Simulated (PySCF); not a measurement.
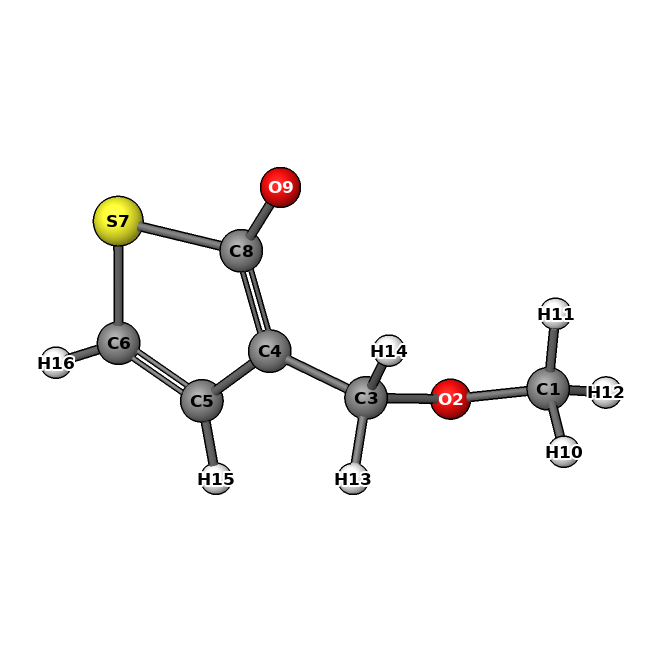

The questions are on isotropic NMR shieldings of the C atoms. Charge −1, singlet. Geometry: an image of a reaction path computed with GFN2-xTB, not a minimum. Level of theory: GIAO PBE0/pcSseg-1 NMR shielding, non-relativistic, gas phase (PySCF 2.14.0).

### Which C atom is the most shielded (lowest chemical shift)?

C1 (127.6 ppm).

### Which C atom is the least shielded (highest chemical shift)?

C8 (0.1 ppm).

### How wide is the range of C shifts?

127.5 ppm.

List the isotropic NMR shieldings of the C atoms.

```
atom  σ (ppm)
  C1    127.6
  C3    112.4
  C4     90.4
  C5     57.9
  C6     93.5
  C8      0.1
```

Timing: the PBE0/pcSseg-1 NMR shielding run behind this (16 atoms in its input) needed 76 s of wall time on one thread of Intel Xeon at 2.5 GHz, with a peak memory of 0.93 GiB. The host was shared, so the time is rough.
